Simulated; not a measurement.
# Electrostatic potential of 1T-ZnBr₂ under 1T-ZrSSe

1T-ZnBr₂ under 1T-ZrSSe between vacuum on both sides (PBE-D3(BJ), 18 × 18 k-points in the plane). The curve is the electrostatic potential energy of an electron, averaged over planes parallel to the surface; zero is the valence edge.

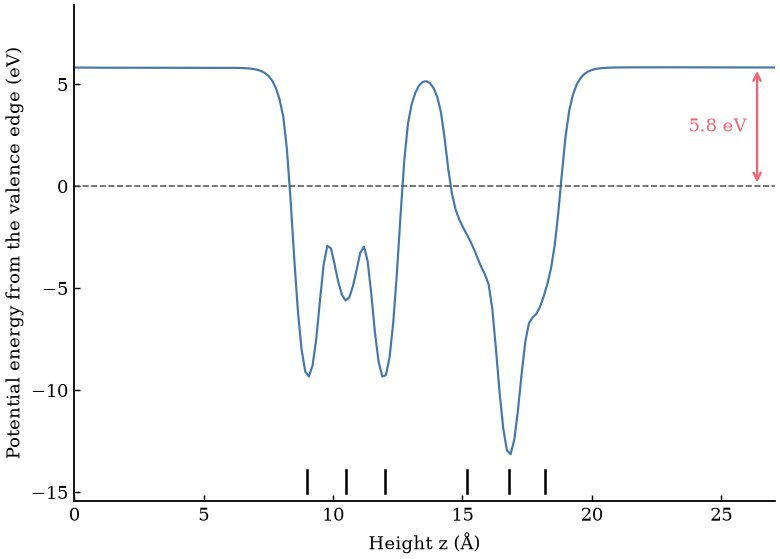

Away from the layers the potential is flat, and its height above the valence edge is the ionisation energy: 5.8 eV on both faces. The ticks at the foot mark the six atomic layers, 9.2 Å from the first to the last. Near the atoms the curve depends on how their cores are smoothed; only its flat parts count here. PBE puts the valence edge too high as a rule, so measured ionisation energies tend to be larger. Both sheets share one cell in the plane, so at least one of them is strained.

Values given without a source come from calculations.

The run (SCF, bands and DOS, PBE-D3(BJ), ZrZnSeSBr2, 6 atoms, k-mesh 18×18×1, cutoff 420 eV) took 58 s on 4 threads of Intel Xeon at 2.50GHz (Skylake/Cascade Lake), shared host.
